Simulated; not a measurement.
# Mg30Li2O32: geometry relaxation (part 1 of 2)

- system: Mg30Li2O32 (defect cell, 64 atoms in the cell)
- method: DFT, PBEsol, PAW, plane waves

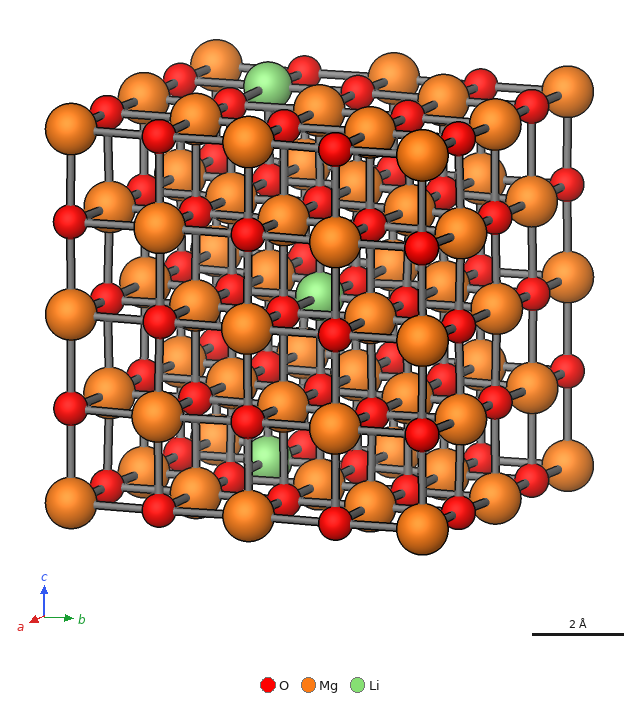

**Figure 1.** The input geometry (ball-and-stick view of the cell of the calculation, seen slightly off an axis). Near neighbours in the crystal (not all of them lie inside the picture): O has 1 Li at 2.08 to 2.17 Å and 5 Mg at 2.06 to 2.18 Å; O has 6 Mg at 2.06 to 2.17 Å; Mg has 6 O at 2.06 to 2.18 Å; Li has 6 O at 2.08 to 2.17 Å.

### Input file
```yaml
crystal:
  lattice:
    - [8.428808, 0.000000, 0.000000]
    - [0.000000, 8.428808, 0.000000]
    - [0.000000, 0.000000, 8.428808]
  atoms:
    - { symbol: O, position: [0.250425, 0.999338, 0.001804] }
    - { symbol: O, position: [0.245002, 0.000600, 0.500149] }
    - { symbol: O, position: [0.248643, 0.503985, 0.004411] }
    - { symbol: O, position: [0.249103, 0.497664, 0.494690] }
    - { symbol: O, position: [0.751783, 0.998061, 0.000634] }
    - { symbol: O, position: [0.749271, 0.997579, 0.499420] }
    - { symbol: O, position: [0.751718, 0.501760, 0.998361] }
    - { symbol: O, position: [0.751255, 0.499290, 0.500956] }
    - { symbol: O, position: [0.001293, 0.249137, 0.996587] }
    - { symbol: O, position: [0.000736, 0.251696, 0.501162] }
    - { symbol: O, position: [0.003590, 0.752357, 0.997511] }
    - { symbol: O, position: [0.999367, 0.749972, 0.500901] }
    - { symbol: O, position: [0.506715, 0.246299, 0.997411] }
    - { symbol: O, position: [0.501603, 0.251108, 0.500158] }
    - { symbol: O, position: [0.500216, 0.750658, 0.998172] }
    - { symbol: O, position: [0.500818, 0.745115, 0.501105] }
    - { symbol: O, position: [0.999641, 0.996958, 0.250994] }
    - { symbol: O, position: [0.001159, 0.996436, 0.750475] }
    - { symbol: O, position: [0.997893, 0.500689, 0.250583] }
    - { symbol: O, position: [0.000424, 0.502193, 0.751888] }
    - { symbol: O, position: [0.499719, 0.998393, 0.253109] }
    - { symbol: O, position: [0.502062, 0.998692, 0.747965] }
    - { symbol: O, position: [0.500838, 0.502843, 0.250313] }
    - { symbol: O, position: [0.496257, 0.498241, 0.751998] }
    - { symbol: O, position: [0.253896, 0.248208, 0.250940] }
    - { symbol: O, position: [0.247255, 0.252036, 0.751142] }
    - { symbol: O, position: [0.247031, 0.748784, 0.252592] }
    - { symbol: O, position: [0.251703, 0.746452, 0.753237] }
    - { symbol: O, position: [0.747677, 0.248033, 0.253048] }
    - { symbol: O, position: [0.750210, 0.250122, 0.749857] }
    - { symbol: O, position: [0.748725, 0.752110, 0.246782] }
    - { symbol: O, position: [0.749135, 0.745601, 0.751671] }
    - { symbol: Mg, position: [0.999578, 0.998038, 0.998206] }
    - { symbol: Mg, position: [0.999832, 0.998406, 0.502618] }
    - { symbol: Mg, position: [0.004209, 0.505003, 0.999945] }
    - { symbol: Mg, position: [0.999011, 0.499251, 0.499577] }
    - { symbol: Mg, position: [0.499373, 0.998614, 0.995645] }
    - { symbol: Mg, position: [0.494436, 0.000878, 0.502711] }
    - { symbol: Mg, position: [0.498989, 0.497470, 0.998021] }
    - { symbol: Mg, position: [0.247978, 0.251865, 0.496931] }
    - { symbol: Mg, position: [0.250653, 0.748774, 0.001184] }
    - { symbol: Mg, position: [0.250376, 0.750055, 0.502803] }
    - { symbol: Mg, position: [0.753376, 0.251857, 0.000932] }
    - { symbol: Mg, position: [0.751812, 0.249626, 0.502225] }
    - { symbol: Mg, position: [0.751789, 0.747031, 0.999912] }
    - { symbol: Mg, position: [0.749467, 0.746681, 0.503200] }
    - { symbol: Mg, position: [0.250418, 0.000606, 0.248936] }
    - { symbol: Mg, position: [0.254853, 0.000845, 0.748910] }
    - { symbol: Mg, position: [0.251598, 0.500398, 0.248319] }
    - { symbol: Mg, position: [0.248146, 0.501586, 0.753267] }
    - { symbol: Mg, position: [0.748093, 0.003374, 0.249919] }
    - { symbol: Mg, position: [0.745987, 0.002875, 0.747271] }
    - { symbol: Mg, position: [0.749102, 0.498639, 0.248825] }
    - { symbol: Mg, position: [0.750635, 0.500650, 0.747952] }
    - { symbol: Mg, position: [0.997954, 0.243506, 0.246608] }
    - { symbol: Mg, position: [0.001192, 0.250828, 0.752276] }
    - { symbol: Mg, position: [0.000973, 0.750613, 0.250715] }
    - { symbol: Mg, position: [0.999955, 0.750611, 0.748975] }
    - { symbol: Mg, position: [0.497709, 0.248285, 0.251511] }
    - { symbol: Mg, position: [0.504106, 0.249589, 0.747265] }
    - { symbol: Mg, position: [0.498463, 0.749537, 0.246957] }
    - { symbol: Mg, position: [0.497769, 0.754727, 0.749411] }
    - { symbol: Li, position: [0.496038, 0.497766, 0.500843] }
    - { symbol: Li, position: [0.249854, 0.248389, 0.003128] }
  symmetry: { detect: false }
kpoints:
  mp_grid: { grid: [1, 1, 1], shift: [0.25, 0.25, 0.25] }
hamiltonian:
  xc: pbesol
scf:
  occupations: { method: fermi_dirac, width: 0.01 }
relax:
  f_tol: 0.03
  max_steps: 80
  escape_saddle: false
  adjacent_minimum: "off"
output:
  forces: true
  eigenvalues: true
  populations: true
```

Machine: 8 threads of Intel Xeon, 14 GiB of memory available, shared host.

Launch command:
```bash
dft run in.yaml --threads 8 --pin off --max-ram 13300MiB --runs-dir r --events-out ev --progress --plain
```

### What the program printed
```
Pseudopotentials: kind: paw
Functional definition: PBEsol
  exchange = pbesol_x
  correlation = pbesol_c
Crystal: 64 atoms, lattice volume = 598.823 Å³
Basis set: ecut = 420 eV, 11753 PW (Γ), exchange–correlation on 120×120×120 points (8 copies of the dense FFT grid, shifted against one another)
Bands: 313, of which v1, the nominal top of the filled ones, is band 249 counted from 1 (248 counted from 0)
Symmetry: 1 space group operations
k-points: 1
Non-local potential: O, projectors of the file, l = 0: 2, l = 1: 2, l = 2: 1
Non-local potential: Mg, projectors of the file, l = 0: 3, l = 1: 2, l = 2: 1
Non-local potential: Li, projectors of the file, l = 0: 3, l = 1: 2, l = 2: 1
PAW form: soft (Blöchl's): semilocal exchange-correlation on the pseudo side does not see the compensation charge
PAW frozen core: O, regenerated for the run's functional, and the local potential with it (the file was generated under x = pbe(κ = 0.804, μ = 0.2195149727645171), c = pbe(β = 0.06672455060314922))
PAW frozen core: Mg, regenerated for the run's functional, and the local potential with it (the file was generated under x = pbe(κ = 0.804, μ = 0.2195149727645171), c = pbe(β = 0.06672455060314922))
PAW one-centre angular grid: O, 110 points (default); XC on 64 Gauss nodes
PAW one-centre angular grid: Mg, 110 points (default); XC on 64 Gauss nodes
PAW one-centre angular grid: Li, 110 points (default); XC on 64 Gauss nodes
Initial density: superposition of atomic densities (neutral atoms: chi_scale 0, normalization atom), corrected by the library's trained network
Initial wavefunctions: pseudopotential atomic-orbital guess
Functional: x = pbesol(κ = 0.804, μ = 0.12345679012345678), c = pbesol(β = 0.046)
SCF iter   1: F=—  HF=-75802.864008 eV  |F-HF|=—  |Δ(HF+E_count)|=         —  Δρ=2.32e-2  dr2=3.56e0  ethr=1.77e-3  ⟨swp⟩=6.0  Hψ=1328  notcnv=0  defer=16
preconditioner: auto → Resta (q_TF=auto, 2.646 Å⁻¹)  ε∞=3.4  [insulator: Δε(μ)=0.121 eV  Ē_g=15.541 eV  σ=0.010 eV  W_gap=1.00  n_scr=178 (ndim 8)  ℏωp=24.2 eV  f_vac=0.000  D(μ)=0.95/eV (n_scr^D=0)  ε∞_Penn≈3.4]
SCF iter   2: F=—  HF=-75802.260976 eV  |F-HF|=—  |Δ(HF+E_count)|=   6.03e-1  Δρ=7.10e-3  dr2=3.52e-1  ethr=7.15e-4  ⟨swp⟩=2.0  Hψ=364  notcnv=0  defer=59
preconditioner: auto → Kerker (q_TF=auto, 2.646 Å⁻¹)  [metal: Δε(μ)=0.017 eV  Ē_g=15.619 eV  σ=0.010 eV  W_gap=0.40  n_scr=178 (ndim 8)  ℏωp=24.2 eV  f_vac=0.000  D(μ)=84.20/eV (n_scr^D=1308)]
SCF iter   3: F=—  HF=-75802.198057 eV  |F-HF|=—  |Δ(HF+E_count)|=   6.29e-2  Δρ=3.47e-3  dr2=6.83e-2  ethr=7.08e-5  ⟨swp⟩=2.0  Hψ=360  notcnv=0  defer=59
SCF iter   4: F=—  HF=-75802.189270 eV  |F-HF|=—  |Δ(HF+E_count)|=   8.79e-3  Δρ=2.01e-3  dr2=3.05e-2  ethr=1.37e-5  ⟨swp⟩=2.0  Hψ=258  notcnv=0  defer=59
SCF iter   5: F=—  HF=-75802.185741 eV  |F-HF|=—  |Δ(HF+E_count)|=   3.53e-3  Δρ=6.67e-4  dr2=7.87e-3  ethr=6.12e-6  ⟨swp⟩=2.0  Hψ=258  notcnv=0  defer=59
SCF iter   6: F=—  HF=-75802.177378 eV  |F-HF|=—  |Δ(HF+E_count)|=   8.36e-3  Δρ=3.00e-4  dr2=2.45e-3  ethr=1.58e-6  ⟨swp⟩=1.0  Hψ=313  notcnv=0  defer=59
SCF iter   7: F=—  HF=-75802.176895 eV  |F-HF|=—  |Δ(HF+E_count)|=   4.83e-4  Δρ=1.84e-4  dr2=6.22e-4  ethr=4.91e-7  ⟨swp⟩=2.0  Hψ=330  notcnv=0  defer=59
SCF iter   8: F=—  HF=-75802.176805 eV  |F-HF|=—  |Δ(HF+E_count)|=   9.01e-5  Δρ=1.71e-4  dr2=1.52e-4  ethr=1.25e-7  ⟨swp⟩=2.0  Hψ=299  notcnv=0  defer=59
SCF iter   9: F=—  HF=-75802.176792 eV  |F-HF|=—  |Δ(HF+E_count)|=   1.30e-5  Δρ=1.32e-4  dr2=5.86e-5  ethr=3.05e-8  ⟨swp⟩=2.0  Hψ=326  notcnv=0  defer=59
SCF iter  10: F=-75802.176776 eV  HF=-75802.176785 eV  |F-HF|=9.37e-6  |Δ(HF+E_count)|=   6.57e-6  Δρ=2.32e-5  dr2=1.09e-5  ethr=4.52e-9  ⟨swp⟩=10.0  Hψ=1587  notcnv=0
SCF 1 converged in 10 iterations: F = -75802.176776 eV  dr2 = 1.09e-5
  greatest PAW one-centre occupation: 1.000 electrons in one spin orbital (limit 2), on the Mg atom at site 40 (counted from 0), in its partial waves of l = 0
relax step   1: F+E_penalty+E_count = -75802.17677597 eV  Δ(F+E_penalty+E_count) = +0.000e0 eV  max|allowed force component| = 1.067e0 eV/Å  Δτ_max = 0.0000 Å  (10 SCF iters, dr2 threshold 2.25e-5 eV, accepted)
Initial density: handed on by an earlier stage of this run
Initial wavefunctions: those handed on with the density
iter 1 solved again at ethr=5.57e-5 eV; its pass at ethr=3.10e-3 eV (dr2=2.77e-1 eV) is discarded
SCF iter   1: F=—  HF=-75802.700271 eV  |F-HF|=—  |Δ(HF+E_count)|=         —  Δρ=7.32e-3  dr2=2.78e-1  ethr=5.57e-5  ⟨swp⟩=1.0  Hψ=926  notcnv=0  defer=59
preconditioner: auto → Kerker (q_TF=auto, 2.646 Å⁻¹)  [metal: Δε(μ)=0.014 eV  Ē_g=15.690 eV  σ=0.010 eV  W_gap=0.34  n_scr=178 (ndim 8)  ℏωp=24.2 eV  f_vac=0.000  D(μ)=88.27/eV (n_scr^D=1364)]
SCF iter   2: F=—  HF=-75802.669785 eV  |F-HF|=—  |Δ(HF+E_count)|=   3.05e-2  Δρ=3.19e-3  dr2=8.11e-2  ethr=5.57e-5  ⟨swp⟩=2.0  Hψ=258  notcnv=0  defer=59
SCF iter   3: F=—  HF=-75802.659669 eV  |F-HF|=—  |Δ(HF+E_count)|=   1.01e-2  Δρ=1.34e-3  dr2=1.98e-2  ethr=1.63e-5  ⟨swp⟩=2.0  Hψ=264  notcnv=0  defer=59
SCF iter   4: F=—  HF=-75802.649318 eV  |F-HF|=—  |Δ(HF+E_count)|=   1.04e-2  Δρ=6.10e-4  dr2=5.03e-3  ethr=3.99e-6  ⟨swp⟩=2.0  Hψ=258  notcnv=0  defer=59
SCF iter   5: F=—  HF=-75802.648360 eV  |F-HF|=—  |Δ(HF+E_count)|=   9.58e-4  Δρ=5.67e-4  dr2=2.58e-3  ethr=1.01e-6  ⟨swp⟩=2.0  Hψ=359  notcnv=0  defer=59
SCF iter   6: F=—  HF=-75802.648097 eV  |F-HF|=—  |Δ(HF+E_count)|=   2.63e-4  Δρ=2.12e-4  dr2=6.37e-4  ethr=5.18e-7  ⟨swp⟩=1.0  Hψ=313  notcnv=0  defer=59
SCF iter   7: F=—  HF=-75802.648018 eV  |F-HF|=—  |Δ(HF+E_count)|=   7.88e-5  Δρ=2.88e-4  dr2=3.61e-4  ethr=1.28e-7  ⟨swp⟩=2.0  Hψ=326  notcnv=0  defer=59
relax step   2: F+E_penalty+E_count = -75802.64795756 eV  Δ(F+E_penalty+E_count) = -4.712e-1 eV  max|allowed force component| = 5.944e-1 eV/Å  Δτ_max = 0.0472 Å  (9 SCF iters, dr2 threshold 7.12e-5 eV, accepted)
preconditioner: auto → Kerker (q_TF=auto, 2.646 Å⁻¹)  [metal: Δε(μ)=0.007 eV  Ē_g=15.700 eV  σ=0.010 eV  W_gap=0.19  n_scr=178 (ndim 8)  ℏωp=24.2 eV  f_vac=0.000  D(μ)=96.57/eV (n_scr^D=1574)]
SCF iter   3: F=—  HF=-75802.890453 eV  |F-HF|=—  |Δ(HF+E_count)|=   2.52e-2  Δρ=1.72e-3  dr2=2.41e-2  ethr=2.87e-5  ⟨swp⟩=3.0  Hψ=474  notcnv=0  defer=55
SCF iter   4: F=—  HF=-75802.887004 eV  |F-HF|=—  |Δ(HF+E_count)|=   3.45e-3  Δρ=1.02e-3  dr2=9.03e-3  ethr=4.85e-6  ⟨swp⟩=2.0  Hψ=266  notcnv=0  defer=55
SCF iter   5: F=—  HF=-75802.877809 eV  |F-HF|=—  |Δ(HF+E_count)|=   9.19e-3  Δρ=3.57e-4  dr2=2.92e-3  ethr=1.81e-6  ⟨swp⟩=2.0  Hψ=266  notcnv=0  defer=55
SCF iter   6: F=—  HF=-75802.877405 eV  |F-HF|=—  |Δ(HF+E_count)|=   4.04e-4  Δρ=2.03e-4  dr2=6.15e-4  ethr=5.86e-7  ⟨swp⟩=1.0  Hψ=313  notcnv=0  defer=55
SCF iter   7: F=—  HF=-75802.877297 eV  |F-HF|=—  |Δ(HF+E_count)|=   1.08e-4  Δρ=1.64e-4  dr2=1.32e-4  ethr=1.24e-7  ⟨swp⟩=2.0  Hψ=320  notcnv=0  defer=55
SCF iter   8: F=—  HF=-75802.877281 eV  |F-HF|=—  |Δ(HF+E_count)|=   1.59e-5  Δρ=1.53e-4  dr2=8.04e-5  ethr=2.65e-8  ⟨swp⟩=2.0  Hψ=351  notcnv=0  defer=55
SCF iter   9: F=-75802.877266 eV  HF=-75802.877270 eV  |F-HF|=4.50e-6  |Δ(HF+E_count)|=   1.09e-5  Δρ=2.28e-5  dr2=6.63e-6  ethr=4.43e-9  ⟨swp⟩=8.0  Hψ=1258  notcnv=0
SCF 3 converged in 9 iterations: F = -75802.877266 eV  dr2 = 6.63e-6
  greatest PAW one-centre occupation: 1.000 electrons in one spin orbital (limit 2), on the Mg atom at site 42 (counted from 0), in its partial waves of l = 0
relax step   3: F+E_penalty+E_count = -75802.87726590 eV  Δ(F+E_penalty+E_count) = -2.293e-1 eV  max|allowed force component| = 5.125e-2 eV/Å  Δτ_max = 0.0470 Å  (9 SCF iters, dr2 threshold 2.21e-5 eV, accepted)
SCF iter   1: F=—  HF=-75802.887121 eV  |F-HF|=—  |Δ(HF+E_count)|=         —  Δρ=8.23e-4  dr2=4.90e-3  ethr=5.68e-6  ⟨swp⟩=3.0  Hψ=473  notcnv=0  defer=55
preconditioner: auto → Kerker (q_TF=auto, 2.646 Å⁻¹)  [metal: Δε(μ)=0.002 eV  Ē_g=15.698 eV  σ=0.010 eV  W_gap=0.04  n_scr=178 (ndim 8)  ℏωp=24.2 eV  f_vac=0.000  D(μ)=99.82/eV (n_scr^D=1742)]
SCF iter   2: F=—  HF=-75802.886687 eV  |F-HF|=—  |Δ(HF+E_count)|=   4.34e-4  Δρ=3.88e-4  dr2=1.53e-3  ethr=9.85e-7  ⟨swp⟩=1.0  Hψ=360  notcnv=0  defer=55
SCF iter   3: F=—  HF=-75802.886458 eV  |F-HF|=—  |Δ(HF+E_count)|=   2.28e-4  Δρ=2.09e-4  dr2=2.55e-4  ethr=3.07e-7  ⟨swp⟩=1.0  Hψ=258  notcnv=0  defer=55
SCF iter   4: F=—  HF=-75802.886403 eV  |F-HF|=—  |Δ(HF+E_count)|=   5.54e-5  Δρ=7.87e-5  dr2=6.10e-5  ethr=5.13e-8  ⟨swp⟩=2.0  Hψ=260  notcnv=0  defer=55
SCF iter   5: F=—  HF=-75802.878867 eV  |F-HF|=—  |Δ(HF+E_count)|=   7.54e-3  Δρ=2.99e-5  dr2=1.04e-5  ethr=1.23e-8  ⟨swp⟩=2.0  Hψ=508  notcnv=0  defer=55
SCF iter   6: F=—  HF=-75802.878866 eV  |F-HF|=—  |Δ(HF+E_count)|=   1.05e-6  Δρ=1.43e-5  dr2=1.77e-6  ethr=2.09e-9  ⟨swp⟩=2.0  Hψ=354  notcnv=0  defer=55
SCF iter   7: F=—  HF=-75802.878866 eV  |F-HF|=—  |Δ(HF+E_count)|=   3.89e-7  Δρ=6.91e-6  dr2=6.32e-7  ethr=3.56e-10  ⟨swp⟩=3.0  Hψ=580  notcnv=0  defer=55
SCF iter   8: F=—  HF=-75802.878865 eV  |F-HF|=—  |Δ(HF+E_count)|=   3.95e-8  Δρ=6.48e-6  dr2=1.98e-7  ethr=1.27e-10  ⟨swp⟩=2.0  Hψ=327  notcnv=0  defer=55
SCF iter   9: F=-75802.878865 eV  HF=-75802.878865 eV  |F-HF|=7.09e-8  |Δ(HF+E_count)|=   3.09e-8  Δρ=4.13e-6  dr2=9.02e-8  ethr=2.01e-11  ⟨swp⟩=8.0  Hψ=1141  notcnv=0
SCF 4 converged in 9 iterations: F = -75802.878865 eV  dr2 = 9.02e-8
  greatest PAW one-centre occupation: 1.000 electrons in one spin orbital (limit 2), on the Mg atom at site 35 (counted from 0), in its partial waves of l = 0
relax step   4: F+E_penalty+E_count = -75802.87886538 eV  Δ(F+E_penalty+E_count) = -1.599e-3 eV  max|allowed force component| = 1.175e-2 eV/Å  Δτ_max = 0.0059 Å  (9 SCF iters, accepted)
```

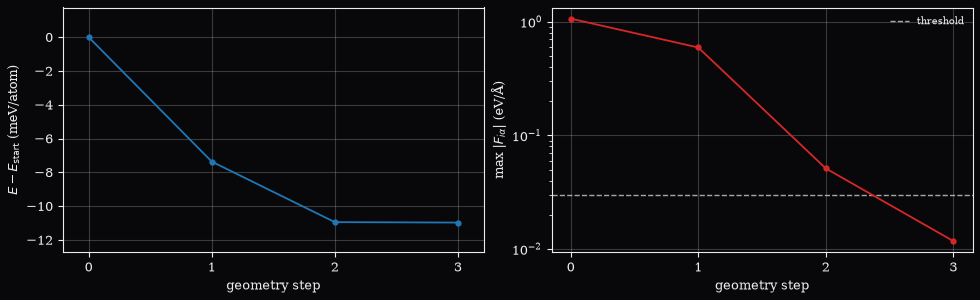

**Figure 2.** Progress of the relaxation, step by step (the first geometry is step 0 here and step 1 in the log).

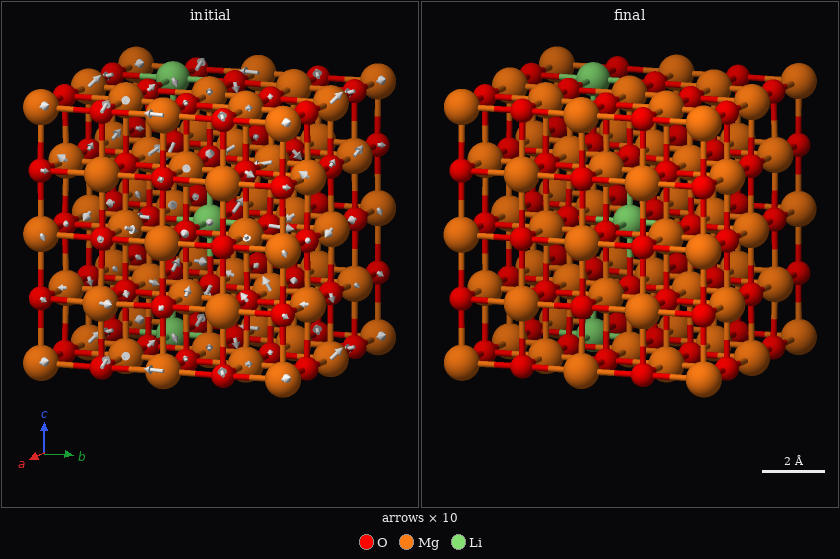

**Figure 3.** Before (left) and after (right) the relaxation, at one scale (ball-and-stick view of the cell of the calculation, seen slightly off an axis). The white arrows give the displacements, magnified 10 times. Over 3 geometry steps the energy falls by 11.0 meV per atom. The largest force component goes from 1.1 to 0.012 eV/Å. The atom that moves furthest is O16 (0.088 Å). By element the largest moves are O 0.088 Å, Mg 0.072 Å, Li 0.033 Å. The lattice vectors keep their values. Among the contacts that change: O16–Mg38 2.156 → 2.061 Å, O26–Mg40 2.143 → 2.060 Å, O26–Mg60 2.165 → 2.083 Å, O24–Mg62 2.162 → 2.083 Å. Among the angles that change: O16–Mg61–O23 88.2° → 93.9°, O4–Mg42–O16 89.1° → 94.1°, Mg38–O16–Mg42 87.4° → 91.9°. (Atoms are counted from 1 in the order of the input.)

The PBEsol relaxation behind this (64 atoms in its input) took 12 s (wall time) on 8 threads of Intel Xeon 6975P-C. The machine was shared with other jobs. The program was a development build.
